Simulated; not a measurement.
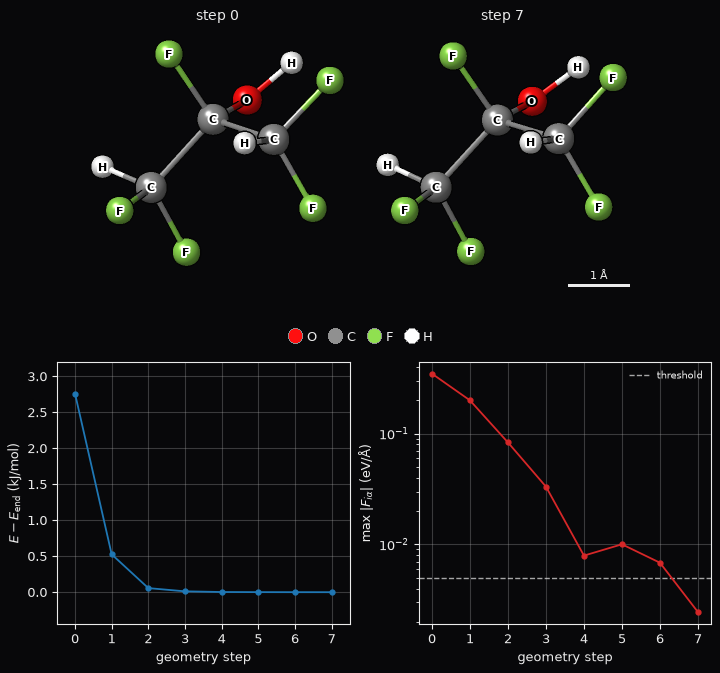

First and last geometry of a relaxation of C₃H₃F₅O, with the history of the run. Style: ball-and-stick. Shown from a free direction.

The start comes from GFN2-xTB.

These are results of RKS PBE0-D4/def2-TZVP, not measurements.

Input file:
```yaml
crystal:
  periodic: [false, false, false]
  atoms:
    - {symbol: O, position_ang: [1.330310, 0.952010, 0.061250]}
    - {symbol: C, position_ang: [0.457300, -0.066400, -0.102040]}
    - {symbol: F, position_ang: [1.080930, -1.124470, -0.762950]}
    - {symbol: C, position_ang: [-0.773330, 0.280360, -0.976550]}
    - {symbol: F, position_ang: [-0.326750, 0.877910, -2.106500]}
    - {symbol: F, position_ang: [-1.568080, 1.167460, -0.359890]}
    - {symbol: C, position_ang: [0.059320, -0.613290, 1.286870]}
    - {symbol: F, position_ang: [-0.868720, -1.581450, 1.144670]}
    - {symbol: F, position_ang: [-0.482330, 0.348570, 2.043840]}
    - {symbol: H, position_ang: [1.505810, 1.401380, -0.780830]}
    - {symbol: H, position_ang: [-1.353030, -0.613340, -1.247420]}
    - {symbol: H, position_ang: [0.938580, -1.028730, 1.799560]}
basis:
  gaussian: {orbitals: def2-TZVP}
hamiltonian: {xc: pbe0, dispersion: d4}
relax: {f_tol: 0.005, max_steps: 150}
```

Command:
```bash
dft run in.yaml --threads 5 --pin off --events-out ev --progress --plain --max-ram 66560MiB --backend cuda --devices 0, --max-vram 37GiB
```

**Read the history and describe the run.**

It converged. H10 moves most after the best rigid fit: 0.095 Å. Largest moves by element: H 0.095 Å, F 0.063 Å, O 0.025 Å, C 0.021 Å. Near-neighbour distances that change, for instance: C2–C4 1.549 → 1.535 Å, C2–C7 1.545 → 1.531 Å, C2–F3 1.395 → 1.383 Å, C4–H11 1.099 → 1.091 Å. Among the angles between lasting bonds that change: C2–O1–H10 111.2° → 109.1°. After 7 geometry steps the energy has fallen by 2.76 kJ/mol. Largest force component: 0.35 eV/Å at the start, 0.0025 eV/Å at the end. The run took about 28 s of wall time on a shared GPU.

```csv
step,"E − E(0), kJ/mol","largest force component, eV/Å"
0,0.00,0.3480
1,-2.24,0.1998
2,-2.70,0.0833
3,-2.75,0.0332
4,-2.76,0.0079
5,-2.76,0.0100
6,-2.76,0.0068
7,-2.76,0.0025
```

Hardware: one NVIDIA H100 GPU, with 5 threads of AMD EPYC 7R13. The host and GPU were shared, and the program was a development build.
